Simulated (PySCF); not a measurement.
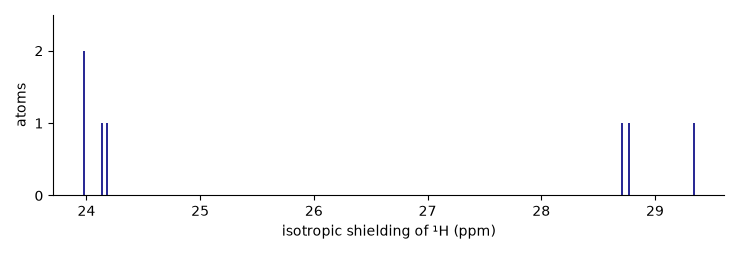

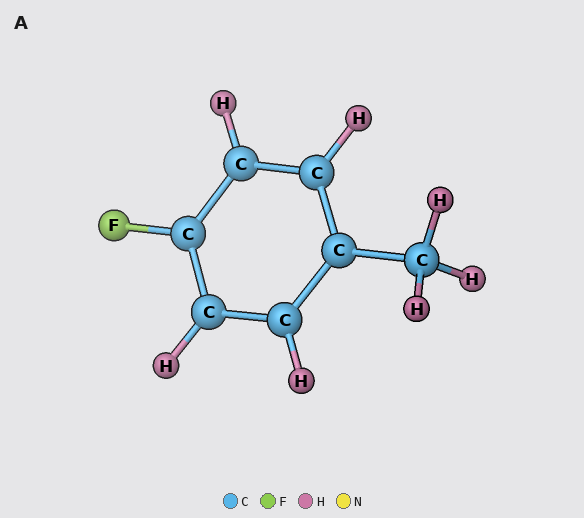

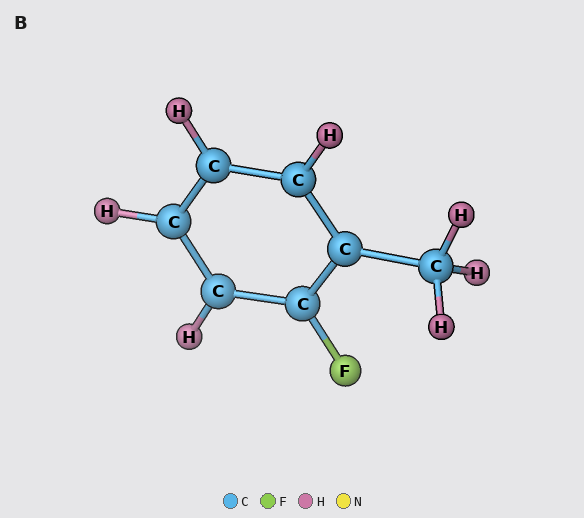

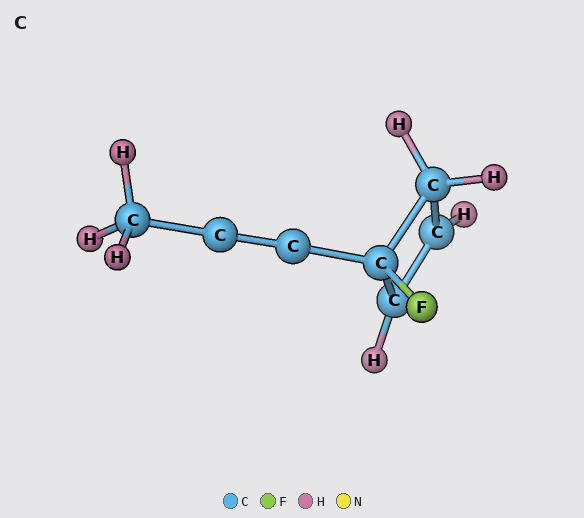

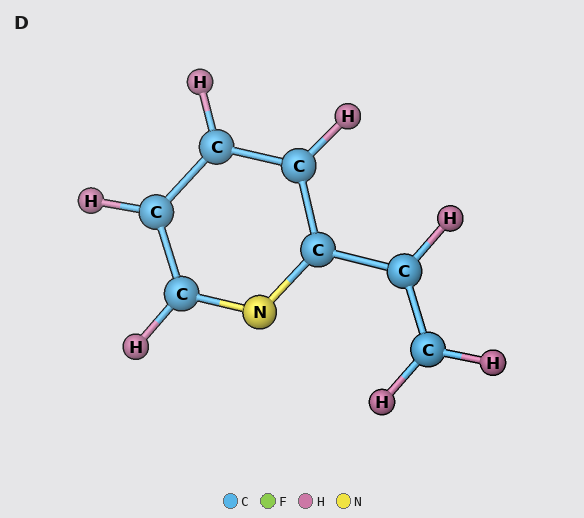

The sticks are computed shieldings of one of the molecules, for one fixed geometry (PBE0-D3(BJ)/def2-SVP) with near-equal lines merged to their mean. Low shielding means a high chemical shift. Method: GIAO PBE0/pcSseg-1 NMR shielding, non-relativistic, gas phase (PySCF 2.14.0).

Match the spectrum to a structure.

B, `Cc1ccccc1F`. Its 7 H atoms give lines at 23.98 (2 atoms), 24.14, 24.18, 28.71, 28.77, 29.34 ppm.

Time and hardware: 4 timed runs behind this (PBE0/pcSseg-1 NMR shielding; inputs of 15 atoms) took 14 to 22 s of wall time each, on one thread (processor not recorded).
